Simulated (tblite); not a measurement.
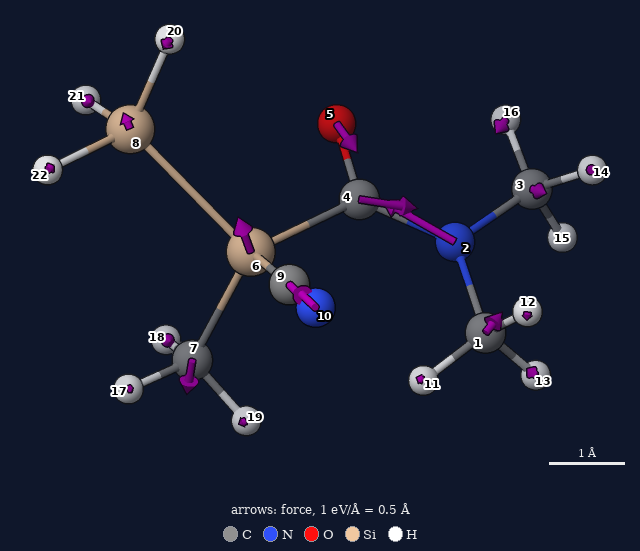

Starting geometry of C5H12N2OSi2 with the computed forces as purple arrows. A ball-and-stick model, seen at a tilt.

The calculation used GFN2-xTB geometry optimisation, gas phase in tblite 0.8.0. 

What follows when this structure is relaxed?

It isn't relaxed: the largest force vector, on N2, is 2.33 eV/Å. The final displacements have little in common with the starting forces (cosine between the two patterns 0.11). The largest move after the best rigid fit is that of H13, 0.60 Å. Largest moves by element: H 0.60 Å, O 0.31 Å, N 0.27 Å, C 0.23 Å, Si 0.21 Å. Some distances before and after: N2–C4 1.402 → 1.342 Å, Si6–C7 1.861 → 1.913 Å, C4–Si6 1.901 → 1.931 Å, Si8–H20 1.485 → 1.460 Å. Among the angles between lasting bonds that change: Si8–Si6–C9 104.9° → 116.7°, C7–Si6–Si8 108.1° → 118.6°, C4–Si6–Si8 109.2° → 99.9°. Among other motions, groups turn about C1–N2 by about 25°. Over 134 geometry steps the energy falls by 0.299 eV. The run took 2.8 s on 1 thread of Arm Neoverse N1, with other jobs on the host.
